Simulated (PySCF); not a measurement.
**Run report: C2H6BeO, geometry relaxation**

The run: geometry relaxation of C2H6BeO. Method and program: PBE0-D3(BJ)/def2-SVPD geometry optimisation, gas phase (PySCF 2.14.0).

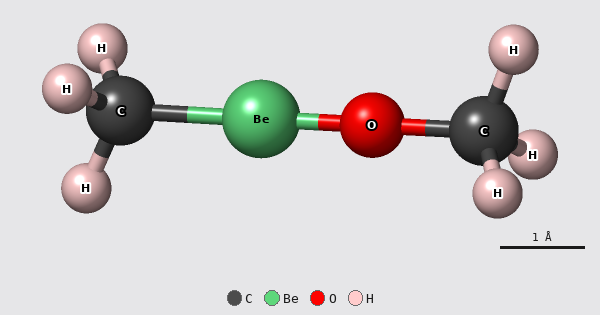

Fig. 1: The starting structure (ball-and-stick view, seen at a tilt). Sticks mark near contacts.

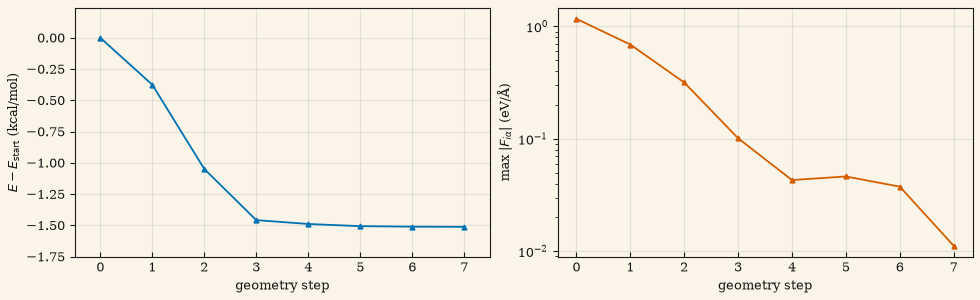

Fig. 2: Progress of the relaxation, step by step (steps are counted from 0).

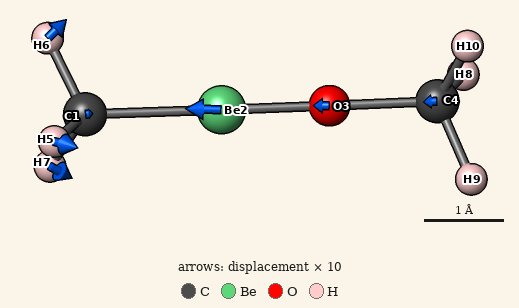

Fig. 3: The starting structure with the displacements as blue arrows, magnified 10 times (ball-and-stick view, seen at a tilt). The two geometries are laid on each other by the best rigid fit. The energy falls by 1.51 kcal/mol in 7 geometry steps. The largest force component goes from 1.2 to 0.011 eV/Å. The largest move after the best rigid fit is that of Be2, 0.047 Å. Largest moves by element: Be 0.047 Å, H 0.039 Å, O 0.022 Å, C 0.019 Å. Distances before and after: C1–Be2 1.733 → 1.675 Å, Be2–O3 1.370 → 1.395 Å, C1–H5 1.087 → 1.103 Å, C4–H10 1.096 → 1.103 Å. (Atoms are counted from 1 in the order of the input.)

The input and output of the run follow.

Input:
```
{"job": {"xc": "PBE0", "basis": "def2-SVPD", "d3": "d3bj", "grid": 2, "kind": "geom"}, "charge": 0, "multiplicity": 1}
C      1.384210     1.190246    -1.325921
Be     0.315505     0.278698    -0.310629
O     -0.524533    -0.443077     0.495781
C     -1.360611    -1.169917     1.303623
H      1.391775     2.255409    -1.108583
H      2.424106     0.881646    -1.251900
H      1.146517     1.121804    -2.384582
H     -1.333958    -2.228620     1.022718
H     -2.390575    -0.808474     1.208375
H     -1.052434    -1.077716     2.351118
```

The first line tells a small driver script what to run in PySCF; the rest is the geometry in Å.

Run as:
```bash
OMP_NUM_THREADS=1 python <driver script> task.json out
```

Log:
```
step   0  E = -169.51985254  max force = 0.022748
step   1  E = -169.52045069  max force = 0.013446
step   2  E = -169.52152416  max force = 0.006178
step   3  E = -169.52217668  max force = 0.001973
step   4  E = -169.52222569  max force = 0.000837
step   5  E = -169.52225360  max force = 0.000900
step   6  E = -169.52226000  max force = 0.000732
step   7  E = -169.52226211  max force = 0.000217
optimisation converged
```

Trajectory as extended XYZ (Å, eV, eV/Å), 8 frames, from step=0 to step=7:
```
10
Properties=species:S:1:pos:R:3:forces:R:3 step=0 energy=-4612.87015
C     1.3842    1.1903   -1.3259   -0.7053  -0.6002   0.6650
Be    0.3155    0.2787   -0.3106    1.1697   0.9958  -1.1048
O    -0.5245   -0.4431    0.4958   -0.3980  -0.3405   0.3779
C    -1.3606   -1.1699    1.3036    0.1338   0.1122  -0.1296
H     1.3918    2.2554   -1.1086   -0.1156   0.5328   0.2429
H     2.4241    0.8817   -1.2519    0.4974  -0.2832   0.1572
H     1.1465    1.1218   -2.3846   -0.2614  -0.1413  -0.5160
H    -1.3340   -2.2286    1.0227   -0.0614  -0.2487   0.0141
H    -2.3906   -0.8085    1.2084   -0.2493   0.0111   0.0454
H    -1.0524   -1.0777    2.3511   -0.0099  -0.0380   0.2478
10
Properties=species:S:1:pos:R:3:forces:R:3 step=1 energy=-4612.88642
C     1.0971    1.3814   -1.3491    0.5350   0.1357  -0.3335
Be    0.4411    0.2398   -0.3443   -0.6914   0.0778   0.2482
O    -0.3302   -0.5648    0.4999    0.2173  -0.1271  -0.0148
C    -1.1021   -1.3439    1.3283   -0.0044   0.0227  -0.0189
H     0.9450    2.4297   -1.0400   -0.0601  -0.0916   0.1235
H     2.1921    1.2426   -1.4065    0.0312   0.0757  -0.0509
H     0.7416    1.3228   -2.3924   -0.0500  -0.0846   0.0454
H    -1.0482   -2.4082    1.0416    0.0073   0.0099  -0.0015
H    -2.1605   -1.0339    1.2807    0.0144  -0.0192   0.0156
H    -0.7711   -1.2589    2.3777    0.0007   0.0006  -0.0131
10
Properties=species:S:1:pos:R:3:forces:R:3 step=2 energy=-4612.91563
C     1.1152    1.3868   -1.3607    0.3061  -0.1295  -0.0541
Be    0.3960    0.2656   -0.3414   -0.3177   0.2430  -0.0153
O    -0.3559   -0.5535    0.5035    0.1419  -0.0858  -0.0089
C    -1.1057   -1.3506    1.3341   -0.0205   0.0064  -0.0022
H     0.9620    2.4320   -1.0464   -0.0494  -0.0149   0.0734
H     2.2104    1.2427   -1.4123   -0.0461   0.0322  -0.0140
H     0.7554    1.3218   -2.4014   -0.0390  -0.0430   0.0205
H    -1.0374   -2.4113    1.0381    0.0141   0.0019   0.0040
H    -2.1696   -1.0602    1.3021   -0.0026  -0.0034   0.0017
H    -0.7658   -1.2666    2.3803    0.0131  -0.0070  -0.0049
10
Properties=species:S:1:pos:R:3:forces:R:3 step=3 energy=-4612.93339
C     1.1324    1.3822   -1.3657    0.0091  -0.1014   0.0725
Be    0.3244    0.3203   -0.3461    0.0073   0.0943  -0.0601
O    -0.3937   -0.5242    0.5000    0.0165  -0.0338   0.0085
C    -1.1038   -1.3527    1.3342   -0.0209   0.0037   0.0090
H     0.9824    2.4271   -1.0480    0.0006   0.0387  -0.0292
H     2.2231    1.2185   -1.3994   -0.0333  -0.0144   0.0116
H     0.7704    1.3084   -2.4046    0.0022   0.0262  -0.0129
H    -1.0084   -2.4066    1.0228    0.0108  -0.0047   0.0070
H    -2.1766   -1.0959    1.3285   -0.0057   0.0040  -0.0083
H    -0.7454   -1.2704    2.3742    0.0135  -0.0124   0.0020
10
Properties=species:S:1:pos:R:3:forces:R:3 step=4 energy=-4612.93472
C     1.1329    1.3809   -1.3648   -0.0430  -0.0196   0.0419
Be    0.3075    0.3342   -0.3477    0.0152   0.0266  -0.0211
O    -0.4031   -0.5169    0.4989    0.0034  -0.0149   0.0042
C    -1.1033   -1.3530    1.3342   -0.0107   0.0029   0.0043
H     0.9914    2.4303   -1.0552    0.0132   0.0144  -0.0272
H     2.2207    1.2044   -1.3891    0.0001  -0.0176   0.0087
H     0.7767    1.3084   -2.4061    0.0109   0.0151  -0.0097
H    -1.0004   -2.4053    1.0193    0.0044  -0.0022   0.0033
H    -2.1782   -1.1042    1.3339    0.0007   0.0006  -0.0037
H    -0.7393   -1.2722    2.3724    0.0059  -0.0052  -0.0007
10
Properties=species:S:1:pos:R:3:forces:R:3 step=5 energy=-4612.93548
C     1.1310    1.3811   -1.3633   -0.0463   0.0449  -0.0047
Be    0.2912    0.3472   -0.3487    0.0028  -0.0215   0.0139
O    -0.4128   -0.5100    0.4980   -0.0027   0.0035  -0.0045
C    -1.1034   -1.3536    1.3342    0.0058  -0.0008  -0.0002
H     1.0044    2.4366   -1.0666    0.0156  -0.0086  -0.0062
H     2.2157    1.1865   -1.3753    0.0153  -0.0126   0.0038
H     0.7857    1.3102   -2.4086    0.0120  -0.0065  -0.0014
H    -0.9933   -2.4043    1.0162   -0.0019   0.0009  -0.0008
H    -2.1800   -1.1127    1.3393    0.0019  -0.0009   0.0009
H    -0.7338   -1.2742    2.3707   -0.0025   0.0015  -0.0008
10
Properties=species:S:1:pos:R:3:forces:R:3 step=6 energy=-4612.93566
C     1.1296    1.3822   -1.3629   -0.0225   0.0376  -0.0141
Be    0.2859    0.3512   -0.3486   -0.0004  -0.0181   0.0131
O    -0.4165   -0.5078    0.4979   -0.0034   0.0060  -0.0051
C    -1.1038   -1.3538    1.3342    0.0076  -0.0022  -0.0010
H     1.0114    2.4400   -1.0717    0.0087  -0.0096   0.0030
H     2.2132    1.1786   -1.3692    0.0085  -0.0065   0.0019
H     0.7903    1.3104   -2.4101    0.0066  -0.0101   0.0023
H    -0.9916   -2.4039    1.0150   -0.0023   0.0011  -0.0013
H    -2.1809   -1.1155    1.3411    0.0001  -0.0005   0.0014
H    -0.7328   -1.2747    2.3702   -0.0028   0.0024  -0.0002
10
Properties=species:S:1:pos:R:3:forces:R:3 step=7 energy=-4612.93571
C     1.1291    1.3832   -1.3627   -0.0017   0.0112  -0.0073
Be    0.2837    0.3528   -0.3483    0.0014  -0.0049   0.0041
O    -0.4186   -0.5065    0.4976   -0.0051   0.0033  -0.0026
C    -1.1045   -1.3536    1.3340    0.0044  -0.0017   0.0000
H     1.0162    2.4418   -1.0738    0.0012  -0.0027   0.0041
H     2.2120    1.1738   -1.3656    0.0018  -0.0017   0.0008
H     0.7935    1.3094   -2.4109    0.0006  -0.0053   0.0011
H    -0.9916   -2.4034    1.0142   -0.0009   0.0007  -0.0004
H    -2.1818   -1.1165    1.3417   -0.0005   0.0002   0.0003
H    -0.7332   -1.2744    2.3698   -0.0013   0.0009   0.0000
```

Summary:

- outcome: converged
- total energy: −169.522262 hartree
- dipole moment: 0.99 D
- point group: C3v
- hardware: 1 CPU thread, shared host
- wall time: 61 s
- peak memory: 0.55 GiB

Hardware used: one thread of Arm Neoverse N1. The machine was shared with other jobs.
